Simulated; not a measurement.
**Geometry relaxation of BiB₂ (part 1 of 3)**

BiB₂ (P6/mmm, 3 atoms in the cell), computed with DFT PBE, scalar-relativistic, plane waves, PAW, no spin polarisation.

The structure was built on a prototype by a generator; it need not be a known phase. It belongs to a series of runs on one base structure; here: Gd -> Bi on all its sites, cell and atoms relaxed. Figures and captions count atoms from 1; the log counts them from 0 in places.

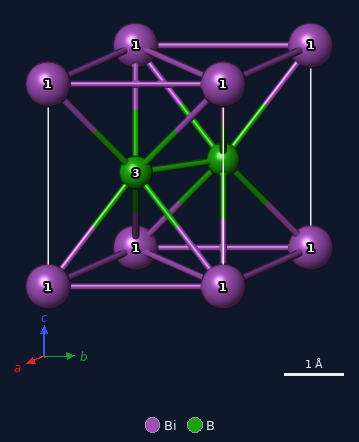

*The input geometry (ball-and-stick view of the cell of the calculation, seen at an oblique angle; atoms are numbered from 1 in the order of the input). An atom can appear more than once, as a periodic image.*

Near neighbours in the periodic cell (some may lie outside the picture): Bi has 12 B at 2.50 Å and 6 Bi at 3.01 Å; B has 3 B at 1.74 Å and 6 Bi at 2.50 Å.

### The input
```yaml
crystal:
  lattice:
    - [3.0078800427, 0.0, 0.0]
    - [-1.5039400213, 2.6049005285, 0.0]
    - [0.0, 0.0, 3.5961616402]
  atoms:
    - { symbol: Bi, position: [0.0, 0.0, 0.0] }
    - { symbol: B, position: [0.3333333333, 0.6666666667, 0.5] }
    - { symbol: B, position: [0.6666666667, 0.3333333333, 0.5] }
basis:
  ecutwfc: 420
kpoints:
  mp_grid: { grid: [9, 9, 6] }
hamiltonian:
  xc: pbe
scf:
  occupations: { method: gaussian, width: 0.1 }
output:
  forces: true
  stress: true
  eigenvalues: true
relax:
  adjacent_minimum: "off"
  f_tol: 0.05
  max_steps: 50
  cell: { stress_tol: 0.5 }
```

Launch command:
```bash
dft run input.yaml --threads 8 --pin off --max-ram 14336MiB --backend cpu --events-out ev --progress --plain --runs-dir out
```

### Output
```
Engine: dft, aarch64-unknown-linux-gnu
Pseudopotentials: kind: paw
Pseudopotential: Bi, paw, valence charge 15, recommended cutoff 420 eV (normal), Bi.paw
Pseudopotential: B, paw, valence charge 3, recommended cutoff 420 eV (normal), B.paw
Functional definition: PBE
  parameter kappa = 0.804
  parameter beta = 0.06672455060314922
  exchange = pbe_x(kappa = kappa, mu = beta*pi^2/3)
  correlation = pbe_c(beta = beta)
Crystal: 3 atoms, lattice volume = 28.177 Å³
Basis set: ecut = 420 eV, 529 PW (Γ), exchange–correlation on 48×48×50 points (8 copies of the dense FFT grid, shifted against one another)
Bands: 15, of which v1, the nominal top of the filled ones, is band 11 counted from 1 (10 counted from 0)
Symmetry: 24 space group operations
Space group: P6/mmm (ITA 191), of the structure as read, at distance tolerance 3.0e-5 Å
k-points: 48 of 486
Non-local potential: Bi, projectors of the file, l = 0: 2, l = 1: 2, l = 2: 2, l = 3: 2
Non-local potential: B, projectors of the file, l = 0: 2, l = 1: 2, l = 2: 1
PAW form: soft (Blöchl's): semilocal exchange-correlation on the pseudo side does not see the compensation charge
PAW one-centre angular grid: Bi, 590 points (default); XC on 64 Gauss nodes
PAW one-centre angular grid: B, 110 points (default); XC on 64 Gauss nodes
Initial density: superposition of atomic densities (neutral atoms: chi_scale 0, normalization atom), corrected by the library's trained network
Initial wavefunctions: pseudopotential atomic-orbital guess
Functional: x = pbe(κ = 0.804, μ = 0.2195149727645171), c = pbe(β = 0.06672455060314922)
SCF iter   1: F=—  HF=-12702.895751 eV  |F-HF|=—  |Δ(HF+E_count)|=         —  Δρ=1.04e-2  dr2=7.54e-2  ethr=1.77e-3  ⟨swp⟩=5.2  Hψ=3979  notcnv=0
preconditioner: auto → none  [insulator: Δε(μ)=0.270 eV  Ē_g=20.355 eV  σ=0.100 eV  W_gap=0.58  n_scr=8 (ndim 8)  ℏωp=32.1 eV  f_vac=0.000  D(μ)=0.47/eV (n_scr^D=0)  ε∞_Penn≈3.5]
SCF iter   2: F=—  HF=-12702.870688 eV  |F-HF|=—  |Δ(HF+E_count)|=   2.51e-2  Δρ=4.19e-3  dr2=9.14e-3  ethr=3.59e-4  ⟨swp⟩=1.9  Hψ=1259  notcnv=0  defer=19
SCF iter   3: F=—  HF=-12702.867666 eV  |F-HF|=—  |Δ(HF+E_count)|=   3.02e-3  Δρ=8.13e-4  dr2=1.55e-4  ethr=4.35e-5  ⟨swp⟩=2.0  Hψ=884  notcnv=0  defer=19
SCF iter   4: F=—  HF=-12702.867664 eV  |F-HF|=—  |Δ(HF+E_count)|=   1.85e-6  Δρ=1.64e-4  dr2=3.57e-6  ethr=7.40e-7  ⟨swp⟩=2.5  Hψ=1096  notcnv=0  defer=19
SCF iter   5: F=—  HF=-12702.867638 eV  |F-HF|=—  |Δ(HF+E_count)|=   2.66e-5  Δρ=4.29e-5  dr2=1.51e-7  ethr=1.70e-8  ⟨swp⟩=2.0  Hψ=1158  notcnv=0  defer=19
SCF iter   6: F=-12702.867638 eV  HF=-12702.867638 eV  |F-HF|=7.37e-10  |Δ(HF+E_count)|=   1.06e-7  Δρ=3.85e-6  dr2=1.94e-9  ethr=4.76e-10  ⟨swp⟩=7.9  Hψ=3702  notcnv=0
SCF 1 converged in 6 iterations: F = -12702.867638 eV  dr2 = 1.94e-9
  greatest PAW one-centre occupation: 0.991 electrons in one spin orbital (limit 2), on the Bi atom at site 0 (counted from 0), in its partial waves of l = 2
relax step   1: F+E_penalty+E_count = -12702.86763784 eV  Δ(F+E_penalty+E_count) = +0.000e0 eV  max|allowed force component| = 1.049e-16 eV/Å  Δτ_max = 0.0000 Å  P = +98.841 GPa  Ω = 28.177 Å³  (6 SCF iters, dr2 threshold 1.00e-7 eV, accepted)
Crystal: 3 atoms, lattice volume = 31.072 Å³
Basis set: ecut = 420 eV, 601 PW (Γ), exchange–correlation on 48×48×50 points (8 copies of the dense FFT grid, shifted against one another)
Initial density: handed on by an earlier stage of this run
Initial wavefunctions: those handed on with the density
iter 1 solved again at ethr=8.51e-4 eV; its pass at ethr=3.10e-3 eV (dr2=1.79e-1 eV) is discarded
SCF iter   1: F=—  HF=-12704.428884 eV  |F-HF|=—  |Δ(HF+E_count)|=         —  Δρ=1.65e-2  dr2=1.81e-1  ethr=8.51e-4  ⟨swp⟩=1.0  Hψ=4900  notcnv=0
preconditioner: auto → none  [metal: Δε(μ)=0.037 eV  Ē_g=19.819 eV  σ=0.100 eV  W_gap=0.21  n_scr=8 (ndim 8)  ℏωp=30.5 eV  f_vac=0.000  D(μ)=1.03/eV (n_scr^D=8)]
SCF iter   2: F=—  HF=-12704.381491 eV  |F-HF|=—  |Δ(HF+E_count)|=   4.74e-2  Δρ=7.48e-3  dr2=3.46e-2  ethr=8.51e-4  ⟨swp⟩=2.0  Hψ=932  notcnv=0
SCF iter   3: F=—  HF=-12704.370104 eV  |F-HF|=—  |Δ(HF+E_count)|=   1.14e-2  Δρ=7.90e-4  dr2=1.68e-4  ethr=1.65e-4  ⟨swp⟩=2.0  Hψ=1130  notcnv=0  defer=3
SCF iter   4: F=—  HF=-12704.370122 eV  |F-HF|=—  |Δ(HF+E_count)|=   1.81e-5  Δρ=2.05e-4  dr2=5.01e-6  ethr=7.98e-7  ⟨swp⟩=2.8  Hψ=1252  notcnv=0  defer=3
iter 5 did not close the SCF: its close was put off for the readings that it lacked (scf_convergence_deferred on its scf_iter line)
SCF iter   5: F=-12704.370126 eV  HF=-12704.370126 eV  |F-HF|=6.72e-8  |Δ(HF+E_count)|=   3.91e-6  Δρ=2.59e-5  dr2=1.25e-7  ethr=2.39e-8  ⟨swp⟩=2.0  Hψ=1176  notcnv=0  defer=3
SCF iter   6: F=-12704.370126 eV  HF=-12704.370126 eV  |F-HF|=2.12e-9  |Δ(HF+E_count)|=   1.69e-8  Δρ=6.26e-6  dr2=4.29e-9  ethr=5.93e-10  ⟨swp⟩=3.8  Hψ=3088  notcnv=0
the search or the solves at the SCF's close seem to have found levels that the self-consistency loop had missed (the run counts 2). By its estimate they hold under 1e-12 electrons; where the run keeps them, the occupations were computed again with them
SCF 2 converged in 6 iterations: F = -12704.370126 eV  dr2 = 4.29e-9
  greatest PAW one-centre occupation: 0.990 electrons in one spin orbital (limit 2), on the Bi atom at site 0 (counted from 0), in its partial waves of l = 2
relax step   2: F+E_penalty+E_count = -12704.37012614 eV  Δ(F+E_penalty+E_count) = -1.502e0 eV  max|allowed force component| = 2.220e-16 eV/Å  Δτ_max = 0.0000 Å  P = +58.582 GPa  Ω = 31.072 Å³  energy of the carried Pulay correction = -4.559e-3 eV  (6 SCF iters, dr2 threshold 3.00e-7 eV, accepted)
Crystal: 3 atoms, lattice volume = 34.080 Å³
Basis set: ecut = 420 eV, 661 PW (Γ), exchange–correlation on 48×48×50 points (8 copies of the dense FFT grid, shifted against one another)
iter 1 solved again at ethr=6.48e-4 eV; its pass at ethr=3.10e-3 eV (dr2=1.36e-1 eV) is discarded
SCF iter   1: F=—  HF=-12705.347303 eV  |F-HF|=—  |Δ(HF+E_count)|=         —  Δρ=1.34e-2  dr2=1.38e-1  ethr=6.48e-4  ⟨swp⟩=1.0  Hψ=4950  notcnv=0
preconditioner: auto → none  [insulator: Δε(μ)=0.114 eV  Ē_g=19.234 eV  σ=0.100 eV  W_gap=0.54  n_scr=8 (ndim 8)  ℏωp=29.1 eV  f_vac=0.000  D(μ)=1.12/eV (n_scr^D=8)  ε∞_Penn≈3.3]
SCF iter   2: F=—  HF=-12705.311380 eV  |F-HF|=—  |Δ(HF+E_count)|=   3.59e-2  Δρ=6.04e-3  dr2=2.66e-2  ethr=6.48e-4  ⟨swp⟩=2.0  Hψ=935  notcnv=0
SCF iter   3: F=—  HF=-12705.302770 eV  |F-HF|=—  |Δ(HF+E_count)|=   8.61e-3  Δρ=5.73e-4  dr2=8.12e-5  ethr=1.27e-4  ⟨swp⟩=2.0  Hψ=1106  notcnv=0
SCF iter   4: F=—  HF=-12705.302836 eV  |F-HF|=—  |Δ(HF+E_count)|=   6.59e-5  Δρ=1.68e-4  dr2=3.86e-6  ethr=3.87e-7  ⟨swp⟩=2.2  Hψ=1221  notcnv=0
iter 5 did not close the SCF: its close was put off for the readings that it lacked (scf_convergence_deferred on its scf_iter line)
SCF iter   5: F=-12705.302839 eV  HF=-12705.302839 eV  |F-HF|=3.47e-8  |Δ(HF+E_count)|=   2.74e-6  Δρ=2.12e-5  dr2=9.59e-8  ethr=1.84e-8  ⟨swp⟩=2.0  Hψ=1193  notcnv=0
SCF iter   6: F=-12705.302839 eV  HF=-12705.302839 eV  |F-HF|=1.59e-9  |Δ(HF+E_count)|=   1.90e-9  Δρ=4.97e-6  dr2=2.73e-9  ethr=4.57e-10  ⟨swp⟩=3.7  Hψ=3142  notcnv=0
the search or the solves at the SCF's close seem to have found levels that the self-consistency loop had missed (the run counts 1). By its estimate they hold under 1e-12 electrons; where the run keeps them, the occupations were computed again with them
SCF 3 converged in 6 iterations: F = -12705.302839 eV  dr2 = 2.73e-9
relax step   3: F+E_penalty+E_count = -12705.30283884 eV  Δ(F+E_penalty+E_count) = -9.327e-1 eV  max|allowed force component| = 1.110e-16 eV/Å  Δτ_max = 0.0000 Å  P = +31.958 GPa  Ω = 34.080 Å³  energy of the carried Pulay correction = -8.827e-3 eV  (6 SCF iters, dr2 threshold 3.00e-7 eV, accepted)
Crystal: 3 atoms, lattice volume = 36.440 Å³
Basis set: ecut = 420 eV, 721 PW (Γ), exchange–correlation on 48×48×50 points (8 copies of the dense FFT grid, shifted against one another)
iter 1 solved again at ethr=2.83e-4 eV; its pass at ethr=3.10e-3 eV (dr2=5.94e-2 eV) is discarded
SCF iter   1: F=—  HF=-12705.792701 eV  |F-HF|=—  |Δ(HF+E_count)|=         —  Δρ=8.53e-3  dr2=6.04e-2  ethr=2.83e-4  ⟨swp⟩=1.0  Hψ=4756  notcnv=0
preconditioner: auto → none  [metal: Δε(μ)=0.072 eV  Ē_g=18.847 eV  σ=0.100 eV  W_gap=0.38  n_scr=8 (ndim 8)  ℏωp=28.2 eV  f_vac=0.000  D(μ)=0.95/eV (n_scr^D=2)]
SCF iter   2: F=—  HF=-12705.778241 eV  |F-HF|=—  |Δ(HF+E_count)|=   1.45e-2  Δρ=3.72e-3  dr2=1.07e-2  ethr=2.83e-4  ⟨swp⟩=1.8  Hψ=774  notcnv=0
SCF iter   3: F=—  HF=-12705.775129 eV  |F-HF|=—  |Δ(HF+E_count)|=   3.11e-3  Δρ=3.63e-4  dr2=3.22e-5  ethr=5.10e-5  ⟨swp⟩=2.0  Hψ=874  notcnv=0
SCF iter   4: F=—  HF=-12705.775144 eV  |F-HF|=—  |Δ(HF+E_count)|=   1.48e-5  Δρ=8.84e-5  dr2=1.09e-6  ethr=1.53e-7  ⟨swp⟩=2.4  Hψ=1191  notcnv=0
iter 5 did not close the SCF: its close was put off for the readings that it lacked (scf_convergence_deferred on its scf_iter line)
SCF iter   5: F=-12705.775145 eV  HF=-12705.775145 eV  |F-HF|=5.68e-9  |Δ(HF+E_count)|=   1.36e-6  Δρ=5.92e-6  dr2=8.66e-9  ethr=5.17e-9  ⟨swp⟩=2.3  Hψ=1159  notcnv=0
SCF iter   6: F=-12705.775145 eV  HF=-12705.775145 eV  |F-HF|=4.71e-10  |Δ(HF+E_count)|=  1.87e-10  Δρ=1.93e-6  dr2=8.94e-10  ethr=4.12e-11  ⟨swp⟩=2.4  Hψ=2588  notcnv=0
SCF 4 converged in 6 iterations: F = -12705.775145 eV  dr2 = 8.94e-10
  greatest PAW one-centre occupation: 0.989 electrons in one spin orbital (limit 2), on the Bi atom at site 0 (counted from 0), in its partial waves of l = 2
relax step   4: F+E_penalty+E_count = -12705.77514521 eV  Δ(F+E_penalty+E_count) = -4.723e-1 eV  max|allowed force component| = 1.604e-16 eV/Å  Δτ_max = 0.0000 Å  P = +16.350 GPa  Ω = 36.440 Å³  energy of the carried Pulay correction = -1.177e-2 eV  (6 SCF iters, dr2 threshold 3.00e-7 eV, accepted)
Crystal: 3 atoms, lattice volume = 38.600 Å³
Basis set: ecut = 420 eV, 759 PW (Γ), exchange–correlation on 48×48×50 points (8 copies of the dense FFT grid, shifted against one another)
iter 1 solved again at ethr=2.19e-4 eV; its pass at ethr=3.10e-3 eV (dr2=4.59e-2 eV) is discarded
SCF iter   1: F=—  HF=-12706.002401 eV  |F-HF|=—  |Δ(HF+E_count)|=         —  Δρ=7.08e-3  dr2=4.67e-2  ethr=2.19e-4  ⟨swp⟩=1.0  Hψ=4802  notcnv=0
preconditioner: auto → none  [metal: Δε(μ)=0.100 eV  Ē_g=18.549 eV  σ=0.100 eV  W_gap=0.50  n_scr=8 (ndim 8)  ℏωp=27.4 eV  f_vac=0.000  D(μ)=1.20/eV (n_scr^D=8)]
SCF iter   2: F=—  HF=-12705.992901 eV  |F-HF|=—  |Δ(HF+E_count)|=   9.50e-3  Δρ=3.25e-3  dr2=9.02e-3  ethr=2.19e-4  ⟨swp⟩=1.0  Hψ=720  notcnv=0
SCF iter   3: F=—  HF=-12705.990498 eV  |F-HF|=—  |Δ(HF+E_count)|=   2.40e-3  Δρ=3.87e-4  dr2=9.56e-5  ethr=4.30e-5  ⟨swp⟩=2.0  Hψ=830  notcnv=0
SCF iter   4: F=—  HF=-12705.990411 eV  |F-HF|=—  |Δ(HF+E_count)|=   8.69e-5  Δρ=1.02e-4  dr2=1.92e-6  ethr=4.55e-7  ⟨swp⟩=2.1  Hψ=917  notcnv=0
iter 5 did not close the SCF: its close was put off for the readings that it lacked (scf_convergence_deferred on its scf_iter line)
SCF iter   5: F=-12705.990413 eV  HF=-12705.990413 eV  |F-HF|=4.64e-8  |Δ(HF+E_count)|=   2.35e-6  Δρ=1.02e-5  dr2=6.49e-8  ethr=9.12e-9  ⟨swp⟩=2.2  Hψ=1143  notcnv=0
SCF iter   6: F=-12705.990413 eV  HF=-12705.990413 eV  |F-HF|=1.83e-9  |Δ(HF+E_count)|=   4.27e-9  Δρ=2.65e-6  dr2=2.04e-9  ethr=3.09e-10  ⟨swp⟩=2.8  Hψ=2784  notcnv=0
the search or the solves at the SCF's close seem to have found levels that the self-consistency loop had missed (the run counts 1). By its estimate they hold under 1e-12 electrons; where the run keeps them, the occupations were computed again with them
SCF 5 converged in 6 iterations: F = -12705.990413 eV  dr2 = 2.04e-9
relax step   5: F+E_penalty+E_count = -12705.99041300 eV  Δ(F+E_penalty+E_count) = -2.153e-1 eV  max|allowed force component| = 2.159e-16 eV/Å  Δτ_max = 0.0000 Å  P = +5.723 GPa  Ω = 38.600 Å³  energy of the carried Pulay correction = -1.421e-2 eV  (6 SCF iters, dr2 threshold 3.00e-7 eV, accepted)
Crystal: 3 atoms, lattice volume = 40.170 Å³
Basis set: ecut = 420 eV, 783 PW (Γ), exchange–correlation on 48×48×50 points (8 copies of the dense FFT grid, shifted against one another)
iter 1 solved again at ethr=1.97e-4 eV; its pass at ethr=3.10e-3 eV (dr2=4.13e-2 eV) is discarded
SCF iter   1: F=—  HF=-12706.043150 eV  |F-HF|=—  |Δ(HF+E_count)|=         —  Δρ=5.98e-3  dr2=4.18e-2  ethr=1.97e-4  ⟨swp⟩=1.0  Hψ=4681  notcnv=0
preconditioner: auto → none  [metal: Δε(μ)=0.094 eV  Ē_g=18.344 eV  σ=0.100 eV  W_gap=0.44  n_scr=8 (ndim 8)  ℏωp=26.8 eV  f_vac=0.000  D(μ)=1.14/eV (n_scr^D=8)]
SCF iter   2: F=—  HF=-12706.034575 eV  |F-HF|=—  |Δ(HF+E_count)|=   8.58e-3  Δρ=2.36e-3  dr2=5.22e-3  ethr=1.97e-4  ⟨swp⟩=1.0  Hψ=720  notcnv=0
SCF iter   3: F=—  HF=-12706.033406 eV  |F-HF|=—  |Δ(HF+E_count)|=   1.17e-3  Δρ=3.74e-4  dr2=3.54e-5  ethr=2.48e-5  ⟨swp⟩=1.6  Hψ=761  notcnv=0
SCF iter   4: F=—  HF=-12706.033354 eV  |F-HF|=—  |Δ(HF+E_count)|=   5.26e-5  Δρ=8.24e-5  dr2=1.19e-6  ethr=1.69e-7  ⟨swp⟩=2.4  Hψ=1013  notcnv=0
iter 5 did not close the SCF: its close was put off for the readings that it lacked (scf_convergence_deferred on its scf_iter line)
SCF iter   5: F=-12706.033355 eV  HF=-12706.033355 eV  |F-HF|=1.46e-9  |Δ(HF+E_count)|=   1.28e-6  Δρ=5.20e-6  dr2=5.92e-9  ethr=5.68e-9  ⟨swp⟩=2.3  Hψ=1117  notcnv=0
SCF iter   6: F=-12706.033355 eV  HF=-12706.033355 eV  |F-HF|=2.18e-10  |Δ(HF+E_count)|=   4.30e-9  Δρ=9.60e-7  dr2=2.64e-10  ethr=2.82e-11  ⟨swp⟩=2.1  Hψ=2468  notcnv=0
SCF 6 converged in 6 iterations: F = -12706.033355 eV  dr2 = 2.64e-10
relax step   6: F+E_penalty+E_count = -12706.03335486 eV  Δ(F+E_penalty+E_count) = -4.294e-2 eV  max|allowed force component| = 5.551e-17 eV/Å  Δτ_max = 0.0000 Å  P = -0.421 GPa  Ω = 40.170 Å³  energy of the carried Pulay correction = -1.586e-2 eV  (6 SCF iters, dr2 threshold 3.00e-7 eV, accepted)
Crystal: 3 atoms, lattice volume = 40.098 Å³
iter 1 solved again at ethr=6.49e-7 eV; its pass at ethr=3.10e-3 eV (dr2=1.36e-4 eV) is discarded
```

Time and hardware: the PBE cell relaxation behind this (3 atoms in its input) took 5.5 s on 8 threads of Arm Neoverse V1, with a peak memory of 0.38 GiB. The host was shared with other jobs. The program was a development build.
